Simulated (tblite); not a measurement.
Geometry relaxation of C6H14O

- system: C6H14O
- method: GFN2-xTB geometry optimisation, gas phase (tblite 0.8.0)

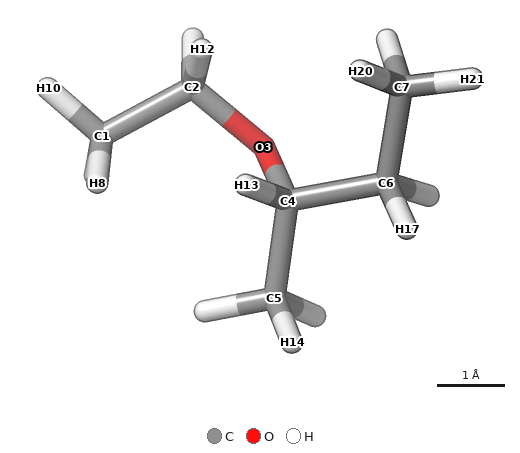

Fig. 1: The input geometry (stick view, seen at a tilt; atoms are numbered from 1 in the order of the input).

Input file:
```
{"job": {"xc": "GFN2-xTB", "basis": "xTB", "kind": "relax"}, "charge": 0, "multiplicity": 1}
C      2.563100    -0.482300    -0.507000
C      1.197300    -1.055000    -0.889500
O      0.229400    -0.043300    -1.046600
C     -0.272700     0.523500     0.164800
C      0.072800     1.999800     0.189600
C     -1.797800     0.323000     0.222900
C     -2.190200    -1.142000     0.278400
H      2.530100     0.003700     0.481700
H      2.862300     0.283700    -1.225800
H      3.312700    -1.264600    -0.477700
H      1.289100    -1.578600    -1.842300
H      0.861900    -1.801300    -0.141800
H      0.180400     0.037400     1.057700
H     -0.288700     2.488800     1.087600
H      1.154500     2.154400     0.127200
H     -0.358300     2.511300    -0.675800
H     -2.200800     0.839000     1.107700
H     -2.257900     0.763700    -0.663000
H     -1.873500    -1.676300    -0.612500
H     -1.740300    -1.636700     1.158000
H     -3.282200    -1.231200     0.364200
```

The first line tells a small driver script what to run in tblite; the rest is the geometry in Å.

Launch command:
```bash
OMP_NUM_THREADS=1 python <driver script> task.json out
```

Log:
```
step      E/eV     max force
  0    -654.42895    0.792
  1    -654.45436    0.311
  2    -654.46228    0.217
  3    -654.46849    0.166
  4    -654.47148    0.143
  5    -654.47384    0.108
  6    -654.47514    0.067
  7    -654.47588    0.049
  8    -654.47632    0.044
  9    -654.47667    0.049
 10    -654.47700    0.038
 11    -654.47700    0.038
 12    -654.47716    0.028
 13    -654.47741    0.025
 14    -654.47751    0.023
 15    -654.47768    0.025
 16    -654.47783    0.040
 17    -654.47804    0.042
 18    -654.47820    0.028
 19    -654.47830    0.025
 20    -654.47837    0.021
 21    -654.47846    0.028
 22    -654.47855    0.025
 23    -654.47862    0.014
 24    -654.47865    0.013
 25    -654.47869    0.016
 26    -654.47874    0.020
 27    -654.47882    0.027
 28    -654.47892    0.030
 29    -654.47904    0.030
 30    -654.47917    0.026
 31    -654.47930    0.031
 32    -654.47944    0.046
 33    -654.47958    0.045
 34    -654.47971    0.030
 35    -654.47983    0.030
 36    -654.47994    0.029
 37    -654.48004    0.028
 38    -654.48012    0.023
 39    -654.48020    0.023
 40    -654.48029    0.027
 41    -654.48038    0.027
 42    -654.48046    0.022
 43    -654.48052    0.014
 44    -654.48056    0.016
 45    -654.48061    0.019
 46    -654.48067    0.020
 47    -654.48074    0.018
 48    -654.48082    0.023
 49    -654.48091    0.021
 50    -654.48099    0.020
 51    -654.48107    0.023
 52    -654.48113    0.024
 53    -654.48119    0.023
 54    -654.48124    0.020
 55    -654.48130    0.020
 56    -654.48136    0.019
 57    -654.48142    0.019
 58    -654.48147    0.017
 59    -654.48153    0.019
 60    -654.48162    0.020
 61    -654.48173    0.029
 62    -654.48186    0.031
 63    -654.48198    0.022
 64    -654.48206    0.021
 65    -654.48211    0.017
 66    -654.48215    0.017
 67    -654.48220    0.017
 68    -654.48225    0.015
 69    -654.48229    0.012
 70    -654.48231    0.011
 71    -654.48234    0.012
 72    -654.48236    0.010
 73    -654.48238    0.009
 74    -654.48239    0.008
 75    -654.48240    0.007
 76    -654.48242    0.008
 77    -654.48243    0.008
 78    -654.48244    0.008
 79    -654.48245    0.008
 80    -654.48247    0.009
 81    -654.48248    0.010
 82    -654.48250    0.010
 83    -654.48252    0.009
 84    -654.48253    0.008
 85    -654.48254    0.009
 86    -654.48255    0.007
 87    -654.48256    0.005
 88    -654.48257    0.005
 89    -654.48257    0.003
```

Trajectory as extended XYZ (Å, eV, eV/Å), 11 of the 12 frames kept, from step=0 to step=89:
```
21
Properties=species:S:1:pos:R:3:forces:R:3 step=0 energy=-654.42895
C     2.5631   -0.4823   -0.5070    0.0390   0.3650   0.3810
C     1.1973   -1.0550   -0.8895    0.0940   0.0210   0.3230
O     0.2294   -0.0433   -1.0466   -0.0740  -0.3070   0.1780
C    -0.2727    0.5235    0.1648   -0.1120  -0.1600   0.0870
C     0.0728    1.9998    0.1896    0.3300   0.6620  -0.2830
C    -1.7978    0.3230    0.2229   -0.0830   0.0890   0.1220
C    -2.1902   -1.1420    0.2784   -0.2340  -0.4300   0.5340
H     2.5301    0.0037    0.4817   -0.0370  -0.2610  -0.3190
H     2.8623    0.2837   -1.2258   -0.0530  -0.1960   0.0080
H     3.3127   -1.2646   -0.4777    0.0420  -0.0630  -0.0290
H     1.2891   -1.5786   -1.8423   -0.1510   0.1450  -0.1760
H     0.8619   -1.8013   -0.1418    0.1180   0.2090  -0.0750
H     0.1804    0.0374    1.0577   -0.1260   0.0350  -0.4220
H    -0.2887    2.4888    1.0876   -0.0690  -0.0650   0.1110
H     1.1545    2.1544    0.1272   -0.1570  -0.1330   0.0780
H    -0.3583    2.5113   -0.6758   -0.0390  -0.1870   0.1230
H    -2.2008    0.8390    1.1077    0.1900  -0.0820  -0.2000
H    -2.2579    0.7637   -0.6630    0.1350   0.0980  -0.0100
H    -1.8735   -1.6763   -0.6125    0.0500   0.0680  -0.0310
H    -1.7403   -1.6367    1.1580   -0.1930   0.2070  -0.3640
H    -3.2822   -1.2312    0.3642    0.3300  -0.0160  -0.0360
21
Properties=species:S:1:pos:R:3:forces:R:3 step=8 energy=-654.47632
C     2.5682   -0.4769   -0.4974   -0.0030   0.0050  -0.0090
C     1.2022   -1.0496   -0.8758    0.0310  -0.0030  -0.0110
O     0.2065   -0.0707   -1.0390    0.0080  -0.0190   0.0390
C    -0.2821    0.5255    0.1572   -0.0180  -0.0010   0.0180
C     0.0761    2.0134    0.1812   -0.0050  -0.0070   0.0000
C    -1.8021    0.3250    0.2233   -0.0230  -0.0140   0.0080
C    -2.1950   -1.1476    0.2881   -0.0050   0.0060  -0.0010
H     2.5305   -0.0102    0.4850    0.0230  -0.0020  -0.0180
H     2.8637    0.2695   -1.2308    0.0180   0.0060   0.0240
H     3.3142   -1.2681   -0.4780   -0.0420   0.0050  -0.0030
H     1.2685   -1.5417   -1.8499    0.0030  -0.0210  -0.0100
H     0.8895   -1.7946   -0.1273    0.0220   0.0100  -0.0220
H     0.1740    0.0321    1.0275   -0.0040  -0.0120   0.0000
H    -0.2933    2.4802    1.0911   -0.0160  -0.0230  -0.0070
H     1.1541    2.1450    0.1343   -0.0030  -0.0070  -0.0150
H    -0.3690    2.5074   -0.6783    0.0050  -0.0020   0.0010
H    -2.1841    0.8448    1.1037   -0.0050   0.0240  -0.0090
H    -2.2423    0.7761   -0.6671   -0.0100   0.0060   0.0170
H    -1.8652   -1.6659   -0.6096    0.0130   0.0230   0.0210
H    -1.7471   -1.6329    1.1546   -0.0020   0.0320  -0.0100
H    -3.2760   -1.2438    0.3646    0.0130  -0.0060  -0.0130
21
Properties=species:S:1:pos:R:3:forces:R:3 step=16 energy=-654.47783
C     2.5708   -0.4747   -0.4993   -0.0150  -0.0070  -0.0090
C     1.2059   -1.0488   -0.8778   -0.0100  -0.0030  -0.0030
O     0.2028   -0.0767   -1.0356    0.0020   0.0090  -0.0060
C    -0.2846    0.5236    0.1593   -0.0120  -0.0180   0.0010
C     0.0751    2.0113    0.1813   -0.0110  -0.0380  -0.0040
C    -1.8056    0.3273    0.2253   -0.0120   0.0120  -0.0030
C    -2.1964   -1.1448    0.2894    0.0060   0.0180  -0.0050
H     2.5350   -0.0098    0.4836    0.0130  -0.0060   0.0000
H     2.8712    0.2737   -1.2285    0.0110  -0.0090   0.0020
H     3.3094   -1.2720   -0.4807    0.0020   0.0160  -0.0030
H     1.2706   -1.5438   -1.8513    0.0070   0.0190  -0.0040
H     0.8978   -1.7963   -0.1311    0.0210  -0.0080   0.0130
H     0.1696    0.0288    1.0297   -0.0010  -0.0050   0.0080
H    -0.2978    2.4748    1.0915    0.0130  -0.0020  -0.0180
H     1.1533    2.1412    0.1317   -0.0110   0.0050   0.0070
H    -0.3702    2.5037   -0.6791    0.0020   0.0020   0.0070
H    -2.1872    0.8512    1.1031   -0.0020   0.0070   0.0130
H    -2.2460    0.7793   -0.6641   -0.0050   0.0070  -0.0100
H    -1.8584   -1.6594   -0.6066    0.0110   0.0020   0.0070
H    -1.7474   -1.6249    1.1571   -0.0100   0.0020   0.0110
H    -3.2768   -1.2466    0.3599    0.0030  -0.0030  -0.0040
21
Properties=species:S:1:pos:R:3:forces:R:3 step=24 energy=-654.47865
C     2.5735   -0.4731   -0.5015    0.0010   0.0010  -0.0030
C     1.2087   -1.0484   -0.8787   -0.0010   0.0030   0.0000
O     0.1979   -0.0835   -1.0329    0.0050   0.0080  -0.0060
C    -0.2892    0.5194    0.1607    0.0010  -0.0040   0.0000
C     0.0736    2.0053    0.1805    0.0020  -0.0060   0.0040
C    -1.8111    0.3318    0.2260    0.0010  -0.0020   0.0010
C    -2.1987   -1.1402    0.2912   -0.0020   0.0000   0.0010
H     2.5416   -0.0117    0.4832    0.0020   0.0050  -0.0050
H     2.8776    0.2743   -1.2298   -0.0070   0.0100   0.0010
H     3.3113   -1.2710   -0.4856    0.0040   0.0010  -0.0010
H     1.2746   -1.5368   -1.8554    0.0000  -0.0030   0.0070
H     0.9103   -1.8001   -0.1317   -0.0010  -0.0060  -0.0070
H     0.1614    0.0226    1.0319    0.0020   0.0030   0.0070
H    -0.2980    2.4710    1.0897    0.0000   0.0030  -0.0020
H     1.1514    2.1359    0.1322    0.0020  -0.0010  -0.0050
H    -0.3721    2.4976   -0.6799    0.0090   0.0000   0.0050
H    -2.1901    0.8574    1.1044   -0.0020   0.0000   0.0000
H    -2.2505    0.7850   -0.6637    0.0020  -0.0040   0.0000
H    -1.8468   -1.6540   -0.5999   -0.0040  -0.0090   0.0070
H    -1.7554   -1.6152    1.1649   -0.0110   0.0000   0.0060
H    -3.2788   -1.2492    0.3520   -0.0020   0.0030  -0.0110
21
Properties=species:S:1:pos:R:3:forces:R:3 step=32 energy=-654.47944
C     2.5771   -0.4670   -0.5062    0.0090   0.0110   0.0030
C     1.2138   -1.0482   -0.8795   -0.0030   0.0090   0.0030
O     0.1992   -0.0864   -1.0272   -0.0240  -0.0160  -0.0360
C    -0.2909    0.5146    0.1658    0.0120  -0.0050  -0.0120
C     0.0775    1.9990    0.1830    0.0070   0.0150  -0.0010
C    -1.8138    0.3314    0.2259    0.0000  -0.0110   0.0030
C    -2.2083   -1.1390    0.2956   -0.0060  -0.0110   0.0070
H     2.5517   -0.0070    0.4794   -0.0210  -0.0060   0.0000
H     2.8701    0.2851   -1.2341    0.0060   0.0060  -0.0060
H     3.3206   -1.2596   -0.4965    0.0050  -0.0050  -0.0110
H     1.2784   -1.5305   -1.8596    0.0040  -0.0020   0.0100
H     0.9206   -1.8069   -0.1379    0.0000   0.0050   0.0110
H     0.1555    0.0160    1.0378    0.0090   0.0010   0.0130
H    -0.2925    2.4717    1.0889    0.0050  -0.0040   0.0100
H     1.1560    2.1240    0.1321   -0.0010  -0.0010   0.0130
H    -0.3638    2.4914   -0.6796   -0.0030  -0.0090   0.0010
H    -2.1929    0.8608    1.1020   -0.0080   0.0000  -0.0060
H    -2.2494    0.7836   -0.6660    0.0080  -0.0050  -0.0050
H    -1.8357   -1.6664   -0.5794    0.0050   0.0110   0.0100
H    -1.7918   -1.6055    1.1874   -0.0150   0.0030  -0.0110
H    -3.2906   -1.2441    0.3257    0.0110   0.0120   0.0040
21
Properties=species:S:1:pos:R:3:forces:R:3 step=48 energy=-654.48082
C     2.5786   -0.4456   -0.5196    0.0050   0.0020  -0.0020
C     1.2219   -1.0482   -0.8828    0.0030  -0.0040   0.0020
O     0.1899   -0.1057   -1.0279   -0.0030  -0.0020   0.0010
C    -0.2894    0.4989    0.1676   -0.0070   0.0090   0.0020
C     0.0884    1.9812    0.1904    0.0120   0.0140   0.0050
C    -1.8135    0.3307    0.2222   -0.0200   0.0000  -0.0030
C    -2.2275   -1.1329    0.3073   -0.0020  -0.0160   0.0070
H     2.5531    0.0020    0.4717   -0.0020  -0.0060  -0.0080
H     2.8534    0.3192   -1.2416   -0.0080   0.0000  -0.0070
H     3.3345   -1.2266   -0.5273    0.0080   0.0030   0.0010
H     1.2848   -1.5363   -1.8596    0.0190  -0.0040  -0.0050
H     0.9471   -1.8064   -0.1332   -0.0050  -0.0020   0.0060
H     0.1536   -0.0058    1.0386   -0.0050   0.0010  -0.0010
H    -0.2823    2.4528    1.0967   -0.0060  -0.0040   0.0050
H     1.1673    2.1024    0.1473    0.0100  -0.0050  -0.0010
H    -0.3467    2.4784   -0.6728    0.0010  -0.0070   0.0080
H    -2.1973    0.8785    1.0843   -0.0050   0.0020   0.0100
H    -2.2341    0.7730   -0.6812   -0.0020   0.0070  -0.0220
H    -1.8140   -1.6831   -0.5342   -0.0070  -0.0010  -0.0060
H    -1.8660   -1.5842    1.2296    0.0100   0.0030   0.0060
H    -3.3107   -1.2256    0.2822    0.0040   0.0080   0.0020
21
Properties=species:S:1:pos:R:3:forces:R:3 step=56 energy=-654.48136
C     2.5784   -0.4366   -0.5258    0.0070   0.0070   0.0040
C     1.2258   -1.0525   -0.8819    0.0090   0.0050   0.0040
O     0.1887   -0.1152   -1.0298   -0.0010  -0.0040   0.0140
C    -0.2904    0.4920    0.1649   -0.0080   0.0040   0.0060
C     0.0949    1.9724    0.1974    0.0040   0.0050  -0.0030
C    -1.8159    0.3336    0.2134   -0.0130  -0.0110   0.0000
C    -2.2340   -1.1280    0.3116   -0.0070  -0.0180   0.0020
H     2.5529    0.0079    0.4667    0.0040   0.0060  -0.0030
H     2.8355    0.3330   -1.2493    0.0050   0.0000   0.0040
H     3.3463   -1.2058   -0.5396   -0.0070  -0.0030  -0.0060
H     1.2944   -1.5455   -1.8559   -0.0100  -0.0010   0.0010
H     0.9551   -1.8071   -0.1267    0.0060   0.0000  -0.0070
H     0.1445   -0.0187    1.0367    0.0000   0.0030  -0.0050
H    -0.2792    2.4379    1.1060    0.0110  -0.0020  -0.0060
H     1.1745    2.0907    0.1582   -0.0030  -0.0040   0.0030
H    -0.3373    2.4758   -0.6635    0.0070   0.0000   0.0040
H    -2.2008    0.8888    1.0707   -0.0020   0.0050  -0.0070
H    -2.2302    0.7704   -0.6960    0.0020  -0.0010  -0.0060
H    -1.8161   -1.6893   -0.5205   -0.0040   0.0030  -0.0040
H    -1.8788   -1.5680    1.2421   -0.0020   0.0010  -0.0060
H    -3.3171   -1.2187    0.2790    0.0020   0.0050   0.0100
21
Properties=species:S:1:pos:R:3:forces:R:3 step=64 energy=-654.48206
C     2.5817   -0.4211   -0.5341   -0.0010   0.0020  -0.0040
C     1.2331   -1.0528   -0.8776    0.0050   0.0020  -0.0030
O     0.1834   -0.1297   -1.0252    0.0040   0.0000   0.0090
C    -0.2966    0.4837    0.1657    0.0050   0.0040   0.0040
C     0.1051    1.9604    0.2060    0.0010  -0.0010   0.0030
C    -1.8238    0.3342    0.2001    0.0080  -0.0030   0.0040
C    -2.2470   -1.1249    0.3169   -0.0060  -0.0020   0.0040
H     2.5624    0.0219    0.4594    0.0040  -0.0080  -0.0070
H     2.8224    0.3528   -1.2588    0.0060  -0.0040   0.0010
H     3.3567   -1.1831   -0.5593   -0.0020   0.0100   0.0040
H     1.2991   -1.5499   -1.8498    0.0030   0.0000  -0.0060
H     0.9780   -1.8095   -0.1187   -0.0080   0.0190   0.0030
H     0.1293   -0.0314    1.0396   -0.0110  -0.0010   0.0000
H    -0.2644    2.4234    1.1177   -0.0010   0.0020  -0.0070
H     1.1863    2.0661    0.1722   -0.0080  -0.0060  -0.0030
H    -0.3169    2.4776   -0.6519   -0.0010  -0.0170   0.0070
H    -2.2177    0.9039    1.0439    0.0080   0.0050  -0.0070
H    -2.2253    0.7580   -0.7215    0.0060  -0.0050   0.0070
H    -1.8322   -1.6978   -0.5090   -0.0120   0.0040   0.0060
H    -1.8920   -1.5542    1.2526    0.0020   0.0010  -0.0080
H    -3.3306   -1.2106    0.2895   -0.0020  -0.0030  -0.0050
21
Properties=species:S:1:pos:R:3:forces:R:3 step=72 energy=-654.48236
C     2.5852   -0.4116   -0.5406    0.0000   0.0000   0.0000
C     1.2382   -1.0506   -0.8772    0.0040  -0.0010   0.0030
O     0.1819   -0.1352   -1.0224    0.0040  -0.0010   0.0040
C    -0.2990    0.4767    0.1688    0.0070   0.0070  -0.0010
C     0.1100    1.9510    0.2117   -0.0010   0.0030   0.0010
C    -1.8267    0.3340    0.1949    0.0060   0.0020   0.0000
C    -2.2571   -1.1222    0.3212   -0.0020   0.0000   0.0000
H     2.5690    0.0280    0.4544    0.0030   0.0010  -0.0050
H     2.8183    0.3649   -1.2650    0.0020  -0.0020   0.0030
H     3.3646   -1.1688   -0.5710   -0.0030   0.0030   0.0000
H     1.3029   -1.5505   -1.8482    0.0020   0.0000   0.0010
H     0.9891   -1.8043   -0.1137    0.0010  -0.0010   0.0000
H     0.1195   -0.0422    1.0442    0.0000  -0.0030  -0.0100
H    -0.2576    2.4172    1.1224   -0.0020  -0.0030  -0.0030
H     1.1918    2.0502    0.1782   -0.0090   0.0010   0.0000
H    -0.3087    2.4693   -0.6470    0.0000  -0.0070   0.0040
H    -2.2220    0.9152    1.0299   -0.0040  -0.0050  -0.0010
H    -2.2193    0.7502   -0.7336    0.0000   0.0030   0.0020
H    -1.8413   -1.7029   -0.4985   -0.0010   0.0010  -0.0030
H    -1.9074   -1.5462    1.2609   -0.0010  -0.0010   0.0020
H    -3.3405   -1.2052    0.2882   -0.0070   0.0050   0.0040
21
Properties=species:S:1:pos:R:3:forces:R:3 step=80 energy=-654.48247
C     2.5877   -0.4088   -0.5425    0.0020   0.0010   0.0010
C     1.2410   -1.0503   -0.8761    0.0050   0.0020  -0.0010
O     0.1835   -0.1363   -1.0222   -0.0020  -0.0070   0.0060
C    -0.2990    0.4740    0.1691    0.0050   0.0060   0.0020
C     0.1103    1.9480    0.2141   -0.0010   0.0030  -0.0030
C    -1.8268    0.3336    0.1929    0.0030   0.0040   0.0020
C    -2.2615   -1.1208    0.3221   -0.0020   0.0000  -0.0010
H     2.5738    0.0319    0.4519   -0.0010  -0.0010  -0.0020
H     2.8187    0.3675   -1.2678   -0.0010  -0.0040  -0.0010
H     3.3678   -1.1650   -0.5741    0.0000   0.0010   0.0000
H     1.3055   -1.5514   -1.8464    0.0020  -0.0030   0.0000
H     0.9937   -1.8031   -0.1109    0.0020   0.0040  -0.0040
H     0.1181   -0.0478    1.0432    0.0000   0.0020   0.0010
H    -0.2582    2.4147    1.1242    0.0000  -0.0070  -0.0040
H     1.1919    2.0476    0.1804   -0.0080   0.0010   0.0030
H    -0.3086    2.4647   -0.6455    0.0010   0.0030   0.0030
H    -2.2241    0.9163    1.0257    0.0040   0.0030   0.0040
H    -2.2166    0.7496   -0.7370   -0.0020  -0.0010   0.0000
H    -1.8493   -1.7038   -0.4977   -0.0030  -0.0050  -0.0040
H    -1.9112   -1.5446    1.2618   -0.0010   0.0000   0.0000
H    -3.3454   -1.1989    0.2924   -0.0050  -0.0010  -0.0010
21
Properties=species:S:1:pos:R:3:forces:R:3 step=89 energy=-654.48257
C     2.5916   -0.4054   -0.5456    0.0010   0.0010   0.0000
C     1.2458   -1.0508   -0.8751    0.0020   0.0000   0.0000
O     0.1846   -0.1411   -1.0210    0.0010  -0.0020   0.0020
C    -0.2985    0.4706    0.1692    0.0010   0.0020   0.0000
C     0.1098    1.9450    0.2156    0.0010   0.0010   0.0000
C    -1.8268    0.3332    0.1913    0.0000   0.0020   0.0000
C    -2.2685   -1.1191    0.3226    0.0000   0.0000   0.0010
H     2.5791    0.0367    0.4481   -0.0010   0.0010  -0.0010
H     2.8196    0.3697   -1.2729   -0.0010  -0.0010   0.0000
H     3.3731   -1.1603   -0.5777    0.0010   0.0010   0.0010
H     1.3105   -1.5539   -1.8443   -0.0020  -0.0020  -0.0010
H     1.0024   -1.8028   -0.1080    0.0010   0.0010   0.0000
H     0.1169   -0.0508    1.0444    0.0000   0.0000   0.0000
H    -0.2610    2.4086    1.1262    0.0010   0.0010  -0.0020
H     1.1911    2.0466    0.1844   -0.0020  -0.0020   0.0000
H    -0.3085    2.4633   -0.6433    0.0010  -0.0010   0.0020
H    -2.2221    0.9192    1.0228   -0.0010  -0.0010   0.0010
H    -2.2143    0.7489   -0.7396   -0.0020   0.0010  -0.0010
H    -1.8618   -1.7061   -0.4971    0.0000   0.0020   0.0000
H    -1.9187   -1.5431    1.2624   -0.0010  -0.0030  -0.0010
H    -3.3531   -1.1913    0.2954    0.0010   0.0000   0.0000
```

Summary:

| quantity | value |
| --- | --- |
| outcome | converged |
| total energy | −654.4826 eV |
| hardware | 1 CPU thread, shared host |
| peak memory | 0.19 GiB |

Cost: the GFN2-xTB geometry optimisation behind this (21 atoms in its input) took 0.38 s of wall time on one thread of Arm Neoverse V2. The machine was shared, so the time is rough.
